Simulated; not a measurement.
## Electronic structure of CH₃ClF₂Si···H₃Si···H₃O in real space

The calculation's input:

```
crystal:
  periodic: [false, false, false]
  atoms:
    - {symbol: Si, position_ang: [0.142253, -0.382311, -0.657002]}
    - {symbol: Si, position_ang: [-0.651177, -0.334686, 1.724997]}
    - {symbol: F, position_ang: [0.278023, -1.966938, -0.255427]}
    - {symbol: F, position_ang: [1.679881, -0.168951, -1.109037]}
    - {symbol: C, position_ang: [-1.102802, -0.509698, -2.021949]}
    - {symbol: H, position_ang: [1.415066, 1.842899, 0.646540]}
    - {symbol: Cl, position_ang: [-0.158170, 1.961532, -0.595658]}
    - {symbol: H, position_ang: [0.986500, 0.359657, 1.137888]}
    - {symbol: O, position_ang: [1.905540, 1.179937, 1.221929]}
    - {symbol: H, position_ang: [-0.818473, 0.900720, 2.531930]}
    - {symbol: H, position_ang: [-0.253572, -1.486748, 2.568368]}
    - {symbol: H, position_ang: [-1.941979, -0.632031, 1.043470]}
    - {symbol: H, position_ang: [-0.846522, 0.188855, -2.819381]}
    - {symbol: H, position_ang: [-1.135189, -1.530003, -2.406680]}
    - {symbol: H, position_ang: [-2.093896, -0.237470, -1.654212]}
    - {symbol: H, position_ang: [2.594518, 0.814936, 0.644224]}
basis:
  gaussian: {orbitals: def2-TZVPP}
hamiltonian: {xc: pbe0, dispersion: d4}
output: {orbitals: {seedname: orbitals}}
```

Command:

```sh
dft run in.yaml --threads 5 --pin off --events-out ev --progress --plain --max-ram 66560MiB --backend cuda --devices 0, --max-vram 37GiB
```

A transition-state structure; geometry: PBE0-D4/def2-TZVP.

Level of theory: RKS PBE0-D4/def2-TZVPP.

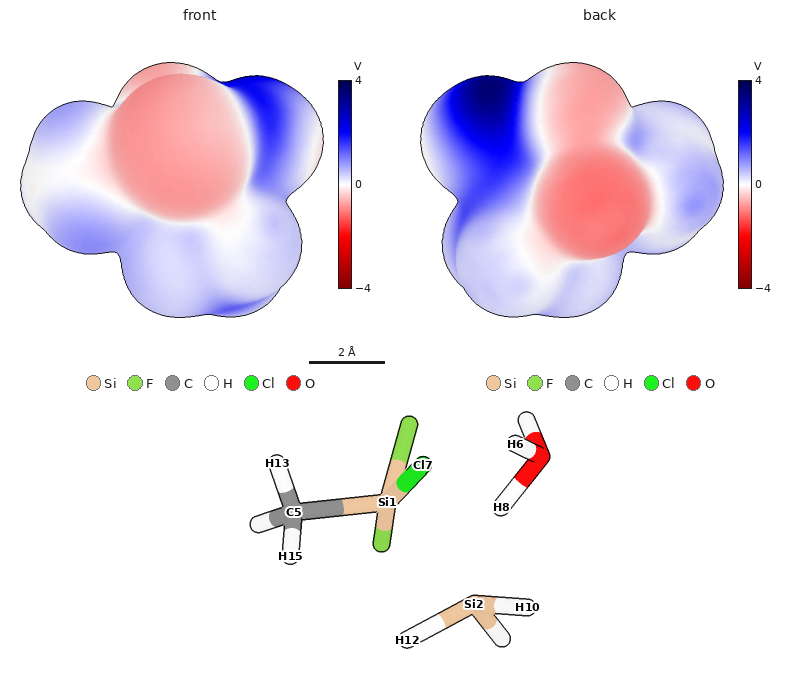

Figure 1. The electrostatic potential painted on the density surface at 0.002 e/bohr³, seen from the front and from behind; red is negative and blue positive. The bare structure is drawn below in the same view.

**Which sites attract a positive test charge, and which a negative one?**

A positive charge is drawn to the negative regions and a negative charge to the positive ones. The most negative region (about −1.1 V) lies over F3, the most positive (about +3.4 V) over H16.

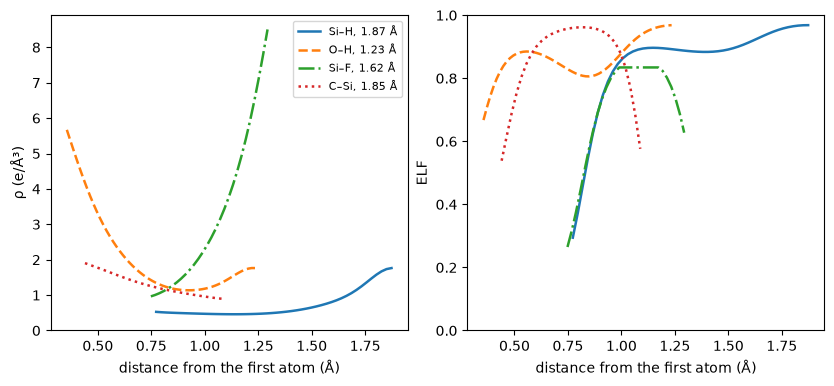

Figure 2. Total electron density and ELF along straight lines between neighbouring atoms. The curves leave out the atomic cores.

**What can be read from the curves?**

Si2···H8 (1.87 Å): the density falls to about 0.46 e/Å³ on the way; the ELF climbs to about 0.95 towards the hydrogen, as it does in any bond to H.
O9···H8 (1.23 Å): the density falls to about 1.1 e/Å³ on the way; the ELF climbs to about 0.95 towards the hydrogen.
Si–F (1.62 Å): ρ at the midpoint is about 1.1 e/Å³; the ELF peaks at about 0.85 in the valence shell of F, 0.6 Å from its nucleus, and is about 0.45 at the midpoint.
C–Si (1.85 Å): ρ is about 1 e/Å³ halfway; the ELF peaks at about 0.95 between the atoms: a covalent bond.

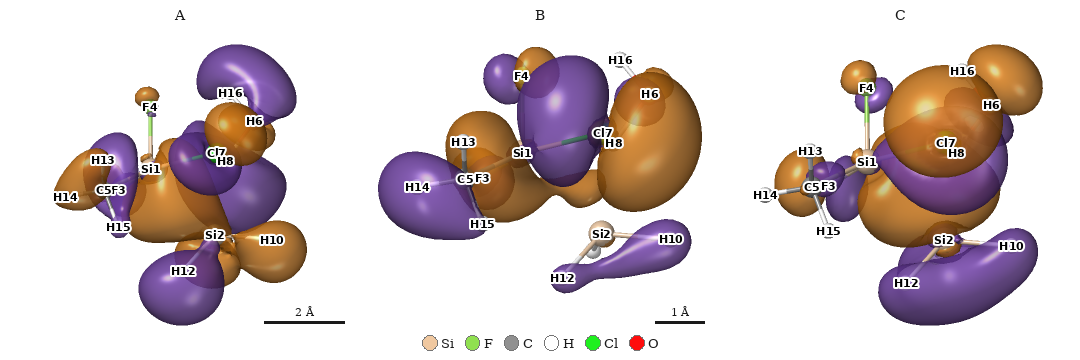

Figure 3. Three frontier orbitals at ±0.06 Å⁻³ᐟ² (orange and purple are the two phases), in no order.

**Order the three orbitals by energy and name them.**

B is the HOMO−1 (−8.59 eV). Its weight (Hirshfeld) is mainly on Cl7 (about 70 %), C5 (about 10 %) and Si1 (about 10 %); largely a lone pair of Cl7. C is the HOMO (−7.73 eV). By Hirshfeld shares it lies mainly on Cl7 (about 30 %), Si2 (about 25 %), Si1 (about 10 %), O9 (about 10 %), H8 (about 10 %) and F3 (about 5 %). A is the LUMO (−1.31 eV). It lies mainly on Si2 (about 25 %), Si1 (about 20 %), H8 (about 10 %), O9 (about 10 %), H12 (about 5 %) and Cl7 (about 5 %).

**What is the HOMO–LUMO gap?**

6.42 eV between the orbital energies.

The PBE0-D4/def2-TZVPP run behind this (16 atoms in its input) took 12 s (wall time) on one NVIDIA H100 GPU, with 5 threads of AMD EPYC 7R13. The host and GPU were shared, so the time is rough. The program was a development build.
